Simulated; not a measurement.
# CuMo2: a trial structure relaxed, part 2 of 3

Where does CuMo2 go from the start given, AlB2 type (P6/mmm, No. 191)?

DFT PBE, scalar-relativistic, plane waves, PAW.

### 3 Coarse relaxation (candidate A)

input.yaml

```yaml
crystal:
  lattice:
    - [3.4856197668, 0.0, 0.0]
    - [-1.7428098834, 3.018635266, 0.0]
    - [0.0, 0.0, 3.7635429376]
  atoms:
    - { symbol: Cu, position: [0.0, 0.0, 0.0] }
    - { symbol: Mo, position: [0.3333333333, 0.6666666667, 0.5] }
    - { symbol: Mo, position: [0.6666666667, 0.3333333333, 0.5] }
basis:
  ecutwfc: 420
kpoints:
  mp_grid: { grid: [6, 6, 4] }
hamiltonian:
  xc: pbe
scf:
  occupations: { method: gaussian, width: 0.1 }
  lower_state_search: "off"
output:
  forces: true
  stress: true
  eigenvalues: true
relax:
  adjacent_minimum: "off"
  f_tol: 0.04
  max_steps: 70
  cell: { stress_tol: 0.4 }
```

Started as:

```sh
$ dft run input.yaml --threads 1 --pin off --max-ram 2560MiB --backend cpu --events-out ev --progress --plain --runs-dir out
```

The program printed:

```text
Warning: RAYON_NUM_THREADS=1 ignored (pool sized by the plan → 1); use --threads N
Engine: dft, x86_64-unknown-linux-gnu
Pseudopotentials: kind: paw
Pseudopotential: Cu, paw, valence charge 19, recommended cutoff 420 eV (normal), Cu.paw
Pseudopotential: Mo, paw, valence charge 14, recommended cutoff 420 eV (normal), Mo.paw
Functional definition: PBE
  parameter kappa = 0.804
  parameter beta = 0.06672455060314922
  exchange = pbe_x(kappa = kappa, mu = beta*pi^2/3)
  correlation = pbe_c(beta = beta)
Crystal: 3 atoms, lattice volume = 39.599 Å³
Basis set: ecut = 420 eV, 775 PW (Γ), exchange–correlation on 48×48×54 points (8 copies of the dense FFT grid, shifted against one another)
Bands: 29, of which v1, the nominal top of the filled ones, is band 24 counted from 1 (23 counted from 0)
Symmetry: 24 space group operations
Space group: P6/mmm (ITA 191), of the structure as read, at distance tolerance 3.4e-5 Å
k-points: 21 of 144
Non-local potential: Cu, projectors of the file, l = 0: 3, l = 1: 2, l = 2: 3, l = 3: 1
Non-local potential: Mo, projectors of the file, l = 0: 3, l = 1: 2, l = 2: 2, l = 3: 1
PAW form: soft (Blöchl's): semilocal exchange-correlation on the pseudo side does not see the compensation charge
PAW one-centre angular grid: Cu, 590 points (default); XC on 64 Gauss nodes
PAW one-centre angular grid: Mo, 590 points (default); XC on 64 Gauss nodes
Initial density: superposition of atomic densities (neutral atoms: chi_scale 0, normalization atom), corrected by the library's trained network
Initial wavefunctions: pseudopotential atomic-orbital guess
Functional: x = pbe(κ = 0.804, μ = 0.2195149727645171), c = pbe(β = 0.06672455060314922)
SCF iter   1: F=—  HF=-16528.985421 eV  |F-HF|=—  |Δ(HF+E_count)|=         —  Δρ=1.54e-2  dr2=6.63e-2  ethr=1.77e-3  ⟨swp⟩=5.5  Hψ=2440  notcnv=0
preconditioner: auto → Kerker (q_TF=auto, 2.807 Å⁻¹)  [metal: Δε(μ)=0.134 eV  Ē_g=7.082 eV  σ=0.100 eV  W_gap=0.48  n_scr=20 (ndim 8)  ℏωp=28.3 eV  f_vac=0.000  D(μ)=0.83/eV (n_scr^D=2)]
SCF iter   2: F=—  HF=-16528.986437 eV  |F-HF|=—  |Δ(HF+E_count)|=   1.02e-3  Δρ=8.09e-3  dr2=1.95e-2  ethr=1.41e-4  ⟨swp⟩=1.0  Hψ=778  notcnv=0
preconditioner: auto → Resta (q_TF=auto, 2.807 Å⁻¹)  ε∞=17.1  [insulator: Δε(μ)=0.147 eV  Ē_g=7.047 eV  σ=0.100 eV  W_gap=0.52  n_scr=20 (ndim 8)  ℏωp=28.3 eV  f_vac=0.000  D(μ)=0.84/eV (n_scr^D=2)  ε∞_Penn≈17.1]
SCF iter   3: F=—  HF=-16528.985128 eV  |F-HF|=—  |Δ(HF+E_count)|=   1.31e-3  Δρ=4.29e-3  dr2=6.75e-3  ethr=4.14e-5  ⟨swp⟩=2.3  Hψ=956  notcnv=0
SCF iter   4: F=—  HF=-16528.983715 eV  |F-HF|=—  |Δ(HF+E_count)|=   1.41e-3  Δρ=8.95e-4  dr2=4.03e-4  ethr=1.44e-5  ⟨swp⟩=2.0  Hψ=758  notcnv=0
SCF iter   5: F=—  HF=-16528.983607 eV  |F-HF|=—  |Δ(HF+E_count)|=   1.08e-4  Δρ=2.52e-4  dr2=2.37e-5  ethr=8.58e-7  ⟨swp⟩=2.0  Hψ=834  notcnv=0
SCF iter   6: F=—  HF=-16528.983599 eV  |F-HF|=—  |Δ(HF+E_count)|=   8.28e-6  Δρ=6.50e-5  dr2=1.90e-6  ethr=5.04e-8  ⟨swp⟩=2.0  Hψ=828  notcnv=0
SCF iter   7: F=—  HF=-16528.983599 eV  |F-HF|=—  |Δ(HF+E_count)|=   3.27e-8  Δρ=2.54e-5  dr2=2.67e-7  ethr=4.04e-9  ⟨swp⟩=2.0  Hψ=836  notcnv=0
SCF iter   8: F=-16528.983599 eV  HF=-16528.983599 eV  |F-HF|=2.64e-9  |Δ(HF+E_count)|=   1.09e-8  Δρ=4.87e-6  dr2=7.63e-9  ethr=2.13e-10  ⟨swp⟩=7.8  Hψ=2395  notcnv=0
SCF 1 converged in 8 iterations: F = -16528.983599 eV  dr2 = 7.63e-9
relax step   1: F+E_penalty+E_count = -16528.98359871 eV  Δ(F+E_penalty+E_count) = +0.000e0 eV  max|allowed force component| = 5.798e-16 eV/Å  Δτ_max = 0.0000 Å  P = +105.586 GPa  Ω = 39.599 Å³  (8 SCF iters, dr2 threshold 1.00e-7 eV, accepted)
Crystal: 3 atoms, lattice volume = 43.787 Å³
Basis set: ecut = 420 eV, 853 PW (Γ), exchange–correlation on 48×48×54 points (8 copies of the dense FFT grid, shifted against one another)
Initial density: handed on by an earlier stage of this run
Initial wavefunctions: those handed on with the density
iter 1 solved again at ethr=1.02e-3 eV; its pass at ethr=3.10e-3 eV (dr2=4.81e-1 eV) is discarded
SCF iter   1: F=—  HF=-16531.814751 eV  |F-HF|=—  |Δ(HF+E_count)|=         —  Δρ=3.09e-2  dr2=4.81e-1  ethr=1.02e-3  ⟨swp⟩=1.0  Hψ=3492  notcnv=0
preconditioner: auto → Kerker (q_TF=auto, 2.761 Å⁻¹)  [metal: Δε(μ)=0.032 eV  Ē_g=6.427 eV  σ=0.100 eV  W_gap=0.18  n_scr=20 (ndim 8)  ℏωp=26.9 eV  f_vac=0.000  D(μ)=2.60/eV (n_scr^D=20)]
SCF iter   2: F=—  HF=-16531.757404 eV  |F-HF|=—  |Δ(HF+E_count)|=   5.73e-2  Δρ=8.27e-3  dr2=7.03e-2  ethr=1.02e-3  ⟨swp⟩=2.0  Hψ=856  notcnv=0
SCF iter   3: F=—  HF=-16531.739764 eV  |F-HF|=—  |Δ(HF+E_count)|=   1.76e-2  Δρ=6.45e-3  dr2=3.37e-2  ethr=1.50e-4  ⟨swp⟩=2.0  Hψ=1004  notcnv=0  defer=1
SCF iter   4: F=—  HF=-16531.734281 eV  |F-HF|=—  |Δ(HF+E_count)|=   5.48e-3  Δρ=2.37e-3  dr2=1.97e-3  ethr=7.17e-5  ⟨swp⟩=2.0  Hψ=779  notcnv=0  defer=1
SCF iter   5: F=—  HF=-16531.734198 eV  |F-HF|=—  |Δ(HF+E_count)|=   8.26e-5  Δρ=9.40e-4  dr2=3.53e-4  ethr=4.19e-6  ⟨swp⟩=2.0  Hψ=813  notcnv=0  defer=1
SCF iter   6: F=—  HF=-16531.734206 eV  |F-HF|=—  |Δ(HF+E_count)|=   7.74e-6  Δρ=1.64e-4  dr2=2.37e-5  ethr=7.51e-7  ⟨swp⟩=2.0  Hψ=812  notcnv=0  defer=1
SCF iter   7: F=—  HF=-16531.734185 eV  |F-HF|=—  |Δ(HF+E_count)|=   2.09e-5  Δρ=9.62e-5  dr2=3.58e-6  ethr=5.05e-8  ⟨swp⟩=2.0  Hψ=1063  notcnv=0  defer=2
SCF iter   8: F=—  HF=-16531.734184 eV  |F-HF|=—  |Δ(HF+E_count)|=   7.07e-7  Δρ=3.89e-5  dr2=5.73e-7  ethr=7.61e-9  ⟨swp⟩=2.0  Hψ=900  notcnv=0  defer=2
SCF iter   9: F=-16531.734184 eV  HF=-16531.734184 eV  |F-HF|=3.86e-8  |Δ(HF+E_count)|=   7.30e-8  Δρ=9.54e-6  dr2=3.78e-8  ethr=6.38e-10  ⟨swp⟩=7.3  Hψ=2380  notcnv=0
SCF 2 converged in 9 iterations: F = -16531.734184 eV  dr2 = 3.78e-8
relax step   2: F+E_penalty+E_count = -16531.73418425 eV  Δ(F+E_penalty+E_count) = -2.751e0 eV  max|allowed force component| = 3.084e-16 eV/Å  Δτ_max = 0.0000 Å  P = +53.539 GPa  Ω = 43.787 Å³  energy of the carried Pulay correction = -2.199e-3 eV  (9 SCF iters, dr2 threshold 3.00e-7 eV, accepted)
Crystal: 3 atoms, lattice volume = 47.178 Å³
Basis set: ecut = 420 eV, 901 PW (Γ), exchange–correlation on 48×48×54 points (8 copies of the dense FFT grid, shifted against one another)
iter 1 solved again at ethr=6.45e-4 eV; its pass at ethr=3.10e-3 eV (dr2=3.03e-1 eV) is discarded
SCF iter   1: F=—  HF=-16533.365833 eV  |F-HF|=—  |Δ(HF+E_count)|=         —  Δρ=2.47e-2  dr2=3.02e-1  ethr=6.45e-4  ⟨swp⟩=1.0  Hψ=3521  notcnv=0
preconditioner: auto → Kerker (q_TF=auto, 2.727 Å⁻¹)  [metal: Δε(μ)=0.027 eV  Ē_g=5.720 eV  σ=0.100 eV  W_gap=0.15  n_scr=20 (ndim 8)  ℏωp=25.9 eV  f_vac=0.000  D(μ)=3.16/eV (n_scr^D=28)]
SCF iter   2: F=—  HF=-16533.332056 eV  |F-HF|=—  |Δ(HF+E_count)|=   3.38e-2  Δρ=6.90e-3  dr2=4.05e-2  ethr=6.43e-4  ⟨swp⟩=2.1  Hψ=862  notcnv=0
SCF iter   3: F=—  HF=-16533.322385 eV  |F-HF|=—  |Δ(HF+E_count)|=   9.67e-3  Δρ=5.08e-3  dr2=1.88e-2  ethr=8.62e-5  ⟨swp⟩=2.0  Hψ=911  notcnv=0
SCF iter   4: F=—  HF=-16533.319692 eV  |F-HF|=—  |Δ(HF+E_count)|=   2.69e-3  Δρ=1.69e-3  dr2=1.19e-3  ethr=4.00e-5  ⟨swp⟩=2.0  Hψ=720  notcnv=0
SCF iter   5: F=—  HF=-16533.319633 eV  |F-HF|=—  |Δ(HF+E_count)|=   5.85e-5  Δρ=6.14e-4  dr2=1.57e-4  ethr=2.53e-6  ⟨swp⟩=2.0  Hψ=837  notcnv=0
SCF iter   6: F=—  HF=-16533.319652 eV  |F-HF|=—  |Δ(HF+E_count)|=   1.91e-5  Δρ=1.23e-4  dr2=1.67e-5  ethr=3.35e-7  ⟨swp⟩=2.0  Hψ=900  notcnv=0
SCF iter   7: F=—  HF=-16533.319647 eV  |F-HF|=—  |Δ(HF+E_count)|=   5.08e-6  Δρ=4.72e-5  dr2=1.03e-6  ethr=3.55e-8  ⟨swp⟩=2.0  Hψ=996  notcnv=0
SCF iter   8: F=-16533.319647 eV  HF=-16533.319647 eV  |F-HF|=7.00e-8  |Δ(HF+E_count)|=   3.56e-7  Δρ=1.47e-5  dr2=1.24e-7  ethr=6.38e-10  ⟨swp⟩=8.6  Hψ=2814  notcnv=0
SCF 3 converged in 8 iterations: F = -16533.319647 eV  dr2 = 1.24e-7
relax step   3: F+E_penalty+E_count = -16533.31964681 eV  Δ(F+E_penalty+E_count) = -1.585e0 eV  max|allowed force component| = 1.503e-16 eV/Å  Δτ_max = 0.0000 Å  P = +23.861 GPa  Ω = 47.178 Å³  energy of the carried Pulay correction = -3.926e-3 eV  (8 SCF iters, dr2 threshold 3.00e-7 eV, accepted)
[... from here on, the SCF cycles and remarks between the steps are left out ...]
relax step   4: F+E_penalty+E_count = -16534.28795066 eV  Δ(F+E_penalty+E_count) = -9.683e-1 eV  max|allowed force component| = 3.022e-16 eV/Å  Δτ_max = 0.0000 Å  P = +6.801 GPa  Ω = 48.569 Å³  energy of the carried Pulay correction = -4.780e-3 eV  (8 SCF iters, dr2 threshold 3.00e-7 eV, accepted)
relax step   5: F+E_penalty+E_count = -16534.78511132 eV  Δ(F+E_penalty+E_count) = -4.972e-1 eV  max|allowed force component| = 3.886e-16 eV/Å  Δτ_max = 0.0000 Å  P = +0.379 GPa  Ω = 48.087 Å³  energy of the carried Pulay correction = -4.770e-3 eV  (7 SCF iters, dr2 threshold 3.00e-7 eV, accepted)
relax step   6: F+E_penalty+E_count = -16535.11275176 eV  Δ(F+E_penalty+E_count) = -3.276e-1 eV  max|allowed force component| = 3.639e-16 eV/Å  Δτ_max = 0.0000 Å  P = -0.647 GPa  Ω = 46.744 Å³  energy of the carried Pulay correction = -4.347e-3 eV  (7 SCF iters, dr2 threshold 3.00e-7 eV, accepted)
relax step   7: F+E_penalty+E_count = -16535.33461778 eV  Δ(F+E_penalty+E_count) = -2.219e-1 eV  max|allowed force component| = 9.252e-17 eV/Å  Δτ_max = 0.0000 Å  P = +0.788 GPa  Ω = 45.103 Å³  energy of the carried Pulay correction = -3.760e-3 eV  (7 SCF iters, dr2 threshold 3.00e-7 eV, accepted)
relax step   8: F+E_penalty+E_count = -16535.35908405 eV  Δ(F+E_penalty+E_count) = -2.447e-2 eV  max|allowed force component| = 5.921e-16 eV/Å  Δτ_max = 0.0000 Å  P = +3.068 GPa  Ω = 43.998 Å³  energy of the carried Pulay correction = -3.353e-3 eV  (6 SCF iters, dr2 threshold 3.00e-7 eV, accepted)
relax step   9: F+E_penalty+E_count = -16535.36290906 eV  Δ(F+E_penalty+E_count) = -3.825e-3 eV  max|allowed force component| = 2.375e-16 eV/Å  Δτ_max = 0.0000 Å  P = +1.257 GPa  Ω = 44.332 Å³  energy of the carried Pulay correction = -3.507e-3 eV  (6 SCF iters, dr2 threshold 3.00e-7 eV, accepted)
relax step  10: F+E_penalty+E_count = -16535.36365571 eV  Δ(F+E_penalty+E_count) = -7.467e-4 eV  max|allowed force component| = 1.850e-16 eV/Å  Δτ_max = 0.0000 Å  P = -0.008 GPa  Ω = 44.578 Å³  energy of the carried Pulay correction = -3.619e-3 eV  (6 SCF iters, dr2 threshold 3.00e-7 eV, accepted)
relax step  11: F+E_penalty+E_count = -16535.56077758 eV  Δ(F+E_penalty+E_count) = -1.971e-1 eV  max|allowed force component| = 1.480e-16 eV/Å  Δτ_max = 0.0000 Å  P = +6.555 GPa  Ω = 44.578 Å³  stress off target by 9.72e0 GPa  SCF on the basis re-selected at this cell (its energy is not comparable with the rows above)  (6 SCF iters)
relax step  12: F+E_penalty+E_count = -16535.63498540 eV  Δ(F+E_penalty+E_count) = -7.421e-2 eV  max|allowed force component| = 7.401e-17 eV/Å  Δτ_max = 0.0000 Å  P = +4.987 GPa  Ω = 44.780 Å³  energy of the carried Pulay correction = -1.037e-4 eV  (6 SCF iters, dr2 threshold 3.00e-7 eV, accepted)
relax step  13: F+E_penalty+E_count = -16535.77221038 eV  Δ(F+E_penalty+E_count) = -1.372e-1 eV  max|allowed force component| = 2.405e-16 eV/Å  Δτ_max = 0.0000 Å  P = +6.940 GPa  Ω = 44.016 Å³  energy of the carried Pulay correction = +1.101e-4 eV  (6 SCF iters, dr2 threshold 3.00e-7 eV, accepted)
relax step  14: F+E_penalty+E_count = -16535.74925668 eV  Δ(F+E_penalty+E_count) = +2.295e-2 eV  max|allowed force component| = 2.282e-16 eV/Å  Δτ_max = 0.0000 Å  P = +9.304 GPa  Ω = 43.340 Å³  energy of the carried Pulay correction = +2.621e-4 eV  (6 SCF iters, dr2 threshold 3.00e-7 eV, rejected (line search))
relax step  15: F+E_penalty+E_count = -16535.83438066 eV  Δ(F+E_penalty+E_count) = -6.217e-2 eV  max|allowed force component| = 9.946e-17 eV/Å  Δτ_max = 0.0000 Å  P = +2.282 GPa  Ω = 44.852 Å³  energy of the carried Pulay correction = -2.042e-4 eV  (7 SCF iters, accepted)
relax step  16: F+E_penalty+E_count = -16535.84238652 eV  Δ(F+E_penalty+E_count) = -8.006e-3 eV  max|allowed force component| = 4.688e-16 eV/Å  Δτ_max = 0.0000 Å  P = +0.255 GPa  Ω = 45.259 Å³  energy of the carried Pulay correction = -3.756e-4 eV  (6 SCF iters, dr2 threshold 3.00e-7 eV, accepted)
Basis set: ecut = 420 eV, 927 PW (Γ), exchange–correlation on 60×60×36 points (8 copies of the dense FFT grid, shifted against one another)
iter 1 solved again at ethr=7.09e-8 eV; its pass at ethr=3.10e-3 eV (dr2=3.33e-5 eV) is discarded
SCF iter   1: F=—  HF=-16535.841918 eV  |F-HF|=—  |Δ(HF+E_count)|=         —  Δρ=9.05e-4  dr2=1.03e-5  ethr=7.09e-8  ⟨swp⟩=3.0  Hψ=3842  notcnv=0
preconditioner: auto → none  [metal: Δε(μ)=0.034 eV  Ē_g=5.112 eV  σ=0.100 eV  W_gap=0.19  n_scr=8 (ndim 8)  ℏωp=26.5 eV  f_vac=0.000  D(μ)=3.53/eV (n_scr^D=44)]
SCF iter   2: F=—  HF=-16535.842541 eV  |F-HF|=—  |Δ(HF+E_count)|=   6.23e-4  Δρ=4.58e-4  dr2=3.61e-6  ethr=2.18e-8  ⟨swp⟩=2.2  Hψ=801  notcnv=0
SCF iter   3: F=—  HF=-16535.842734 eV  |F-HF|=—  |Δ(HF+E_count)|=   1.93e-4  Δρ=8.14e-5  dr2=1.18e-6  ethr=7.68e-9  ⟨swp⟩=2.0  Hψ=791  notcnv=0
SCF iter   4: F=—  HF=-16535.842735 eV  |F-HF|=—  |Δ(HF+E_count)|=   1.58e-6  Δρ=1.45e-5  dr2=4.58e-9  ethr=2.51e-9  ⟨swp⟩=2.0  Hψ=1035  notcnv=0
iter 5 did not close the SCF: its close was put off for the readings that it lacked (scf_convergence_deferred on its scf_iter line)
SCF iter   5: F=-16535.842735 eV  HF=-16535.842735 eV  |F-HF|=1.01e-8  |Δ(HF+E_count)|=   1.88e-7  Δρ=3.48e-6  dr2=4.98e-10  ethr=9.75e-12  ⟨swp⟩=2.3  Hψ=1016  notcnv=0
SCF iter   6: F=-16535.842735 eV  HF=-16535.842735 eV  |F-HF|=7.28e-12  |Δ(HF+E_count)|=   1.02e-8  Δρ=1.52e-7  dr2=5.09e-12  ethr=1.06e-12  ⟨swp⟩=2.1  Hψ=1958  notcnv=0
SCF 17 converged in 6 iterations: F = -16535.842735 eV  dr2 = 5.09e-12
relax step  17: F+E_penalty+E_count = -16535.84273531 eV  Δ(F+E_penalty+E_count) = -3.488e-4 eV  max|allowed force component| = 4.965e-16 eV/Å  Δτ_max = 0.0000 Å  P = +0.266 GPa  Ω = 45.259 Å³  stress off target by 3.19e-1 GPa  SCF on the basis re-selected at this cell (its energy is not comparable with the rows above)  (6 SCF iters)
basis re-selected at this cell: Δ(F+E_penalty+E_count) = -3.488e-4 eV, ΔP = +0.011 GPa vs the last step (what re-selecting the basis moved, of the pressure what is left beyond the Pulay correction that the steps carried, after the strain that the cell walked since its last selection, with what the two solves' SCF thresholds leave and, on support functions, any second-order correction that the steps lacked; it is no measure of the basis error at this ecutwfc). The dense FFT grid was sized anew with the basis: this SCF ran on 30×30×18 points, the steps before it on 30×30×20, so part of this shift can come from that change (see relax.cell in the input reference). This SCF's stress stands 3.19e-1 GPa from its target on what of the cell is left free (relax.cell.stress_tol is 4.00e-1 GPa) and its largest allowed force component is 4.97e-16 eV/Å (relax.f_tol is 4.00e-2 eV/Å): within both
SCF converged after 6 iterations
Free energy (F): -16535.842735 eV
Harris-Foulkes:  -16535.842735 eV  (|F-HF|=7.28e-12)
Internal energy: -16535.825108 eV  (E = F + TS)
E sigma→0 (E₀):  -16535.833921 eV
Entropy (-TS):   -0.017628 eV (-5.876 meV/atom)
Fermi energy:    18.797686 eV
--- Per-component energies (eV) ---
  E_band       = -492.242605
  E_kinetic    = 1182.334347
  E_local      = -6188.653207  (includes V_loc(G=0)·N_el)
  E_nonlocal   = 675.715435
  E_hartree    = 2574.175454
  E_xc         = -455.862904
  E_vxc        = -572.671513  (∫ρ·V_xc dr)
  E_paw        = -8064.350205  (= ΣΔE_a)
  E_vpaw       = -737.319094  (= ΣTr[D̂ρ^β])
  E_aug_tail   = 0.000403  (compensation charges beyond the density's cutoff)
  E_ewald      = -6259.184431
  E_smearing   = -0.017628  (= −TS)
  E_closure    = 0.000000  (closes the sum)
  Σ components = -16535.842735   (vs F -16535.842735, Δ=0.00e0)
--- Forces (eV/Å), atoms counted from 1 ---
  atom   1  Cu    -0.00000000     0.00000000     0.00000000
  atom   2  Mo     0.00000000    -0.00000000    -0.00000000
  atom   3  Mo     0.00000000     0.00000000     0.00000000
  max |Σ_I F_I| component: 3.70e-17 eV/Å
--- Stress (GPa, compression-positive) ---
        0.239233      -0.000000      -0.000000
       -0.000000       0.239233      -0.000000
       -0.000000      -0.000000       0.318687
  P = ⅓ Tr σ = 0.2657 GPa (2.657 kbar)
--- Band table (eV; the first three rows and the last of 21) ---
  k-point 0: bands = ["-93.9449", "-51.3372", "-51.3372", "-51.2279", "-42.3011", "-41.9647", "-16.7399", "-16.7399", "-15.7961", "-15.6798", "-15.6798", "-15.5629", "11.0846", "14.1925", "15.6319", "15.6319", "15.9547", "16.1930", "16.1930", "16.3236", "16.3236", "16.3635", "17.8372", "17.8372", "19.8133", "19.8133", "22.0049", "22.0049", "24.3244"]
  k-point 1: bands = ["-93.9435", "-51.3356", "-51.3356", "-51.2459", "-42.2206", "-41.8891", "-16.6574", "-16.6574", "-16.4492", "-16.1552", "-15.6177", "-15.6177", "12.5707", "14.9956", "14.9956", "15.2767", "15.2767", "15.3771", "17.2650", "17.4725", "17.4725", "17.5053", "17.5053", "18.6938", "18.6938", "19.3988", "20.2847", "20.2847", "25.0436"]
  k-point 2: bands = ["-93.9422", "-51.3341", "-51.3341", "-51.2639", "-42.1386", "-41.8123", "-17.0592", "-16.7131", "-16.5734", "-16.5734", "-15.5548", "-15.5548", "14.0578", "14.0578", "14.9205", "14.9205", "15.0212", "15.6216", "17.1665", "17.1665", "17.6729", "17.6729", "18.5493", "18.7648", "18.7648", "19.6040", "19.6040", "23.8043", "24.2699"]
  k-point 20: bands = ["-93.9422", "-51.3341", "-51.3341", "-51.2639", "-41.9775", "-41.9775", "-16.8871", "-16.8871", "-16.7059", "-16.0676", "-16.0676", "-15.4058", "13.1675", "15.1873", "15.1873", "15.4291", "15.4544", "15.4544", "15.9599", "15.9599", "17.0382", "17.6381", "17.6381", "19.5373", "21.0005", "21.9271", "21.9271", "23.1901", "23.7564"]
--- Relaxed structure (15 steps of the walk, 14 accepted, 2 SCFs on fresh bases) ---
  F+E_penalty+E_count = -16535.84273531 eV   max|allowed force component| = 4.965e-16 eV/Å   (the final SCF, on the basis selected at the relaxed cell)
  cell:  # Å, volume = 45.2591 Å³
    - [4.440812940423928, 3.282515127551945e-33, 1.40798019126575e-18]
    - [-2.220406470211964, 3.845856819861793, -7.039900956328736e-19]
    - [1.52024439256835e-18, 2.7290678095446338e-33, 2.65002931707478]
  atoms:
    - { symbol: Cu, position: [3.662327850838467e-34, -1.5773110652353772e-34, -4.548739729367634e-35] }
    - { symbol: Mo, position: [0.33333333333333326, 0.6666666666666665, 0.5] }
    - { symbol: Mo, position: [0.6666666666666666, 0.33333333333333326, 0.5] }
```

Wall time 40 s (1 thread of Intel Xeon Platinum 8375C at 2.90GHz (Ice Lake), shared host); peak memory 0.36 GiB.

Step by step:

| step | energy from step 1 (eV/cell) | largest force component (eV/Å) | pressure (GPa) | volume (Å³) |
| --- | --- | --- | --- | --- |
| 1 | 0.0000 | 0.0000 | 105.59 | 39.60 |
| 2 | -2.7506 | 0.0000 | 53.54 | 43.79 |
| 3 | -4.3360 | 0.0000 | 23.86 | 47.18 |
| 4 | -5.3044 | 0.0000 | 6.80 | 48.57 |
| 5 | -5.8015 | 0.0000 | 0.38 | 48.09 |
| 6 | -6.1292 | 0.0000 | -0.65 | 46.74 |
| 7 | -6.3510 | 0.0000 | 0.79 | 45.10 |
| 8 | -6.3755 | 0.0000 | 3.07 | 44.00 |
| 9 | -6.3793 | 0.0000 | 1.26 | 44.33 |
| 10 | -6.3801 | 0.0000 | -0.01 | 44.58 |
| 11 | -6.5772 | 0.0000 | 6.56 | 44.58 |
| 12 | -6.6514 | 0.0000 | 4.99 | 44.78 |
| 13 | -6.7886 | 0.0000 | 6.94 | 44.02 |
| 14 | -6.7657 | 0.0000 | 9.30 | 43.34 |
| 15 | -6.8508 | 0.0000 | 2.28 | 44.85 |
| 16 | -6.8588 | 0.0000 | 0.26 | 45.26 |
| 17 | -6.8591 | 0.0000 | 0.27 | 45.26 |

Step 1 is the start. Steps 11, 17 each repeat the geometry before them on a plane-wave basis chosen anew, so the energy can jump there without any move. Step 14 was tried and not accepted.

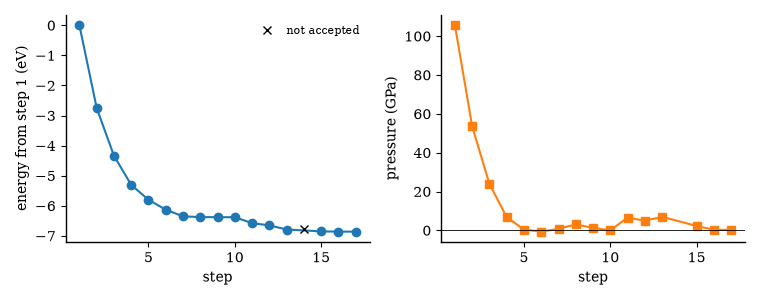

Energy and pressure along the relaxation.

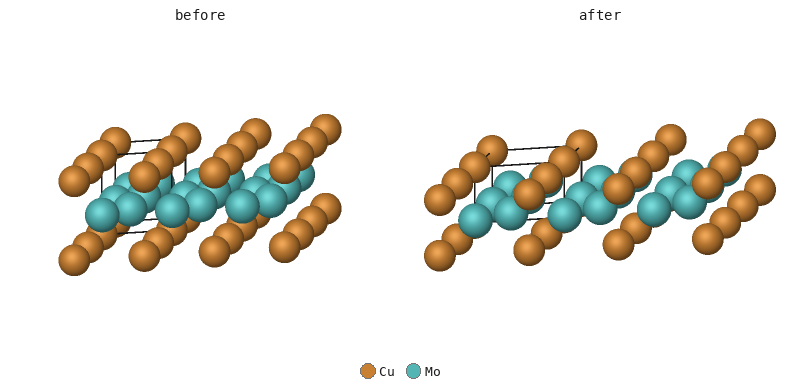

The structure before (left) and after (right) the relaxation, drawn at the same scale.

|  | before | after | change |
| --- | --- | --- | --- |
| a (Å) | 3.486 | 4.441 | +27.4 % |
| b (Å) | 3.486 | 4.441 | +27.4 % |
| c (Å) | 3.764 | 2.650 | -29.6 % |
| volume (Å³/atom) | 13.20 | 15.09 | +14.3 % |
| shortest distance (Å) | 2.012 | 2.564 | +27.4 % |
| space group (0.01 Å) | P6/mmm | P6/mmm | same |

Forces and stress were held to the start's 24 operations: a distortion of lower symmetry was not tested.

[end of part 2 of 3]
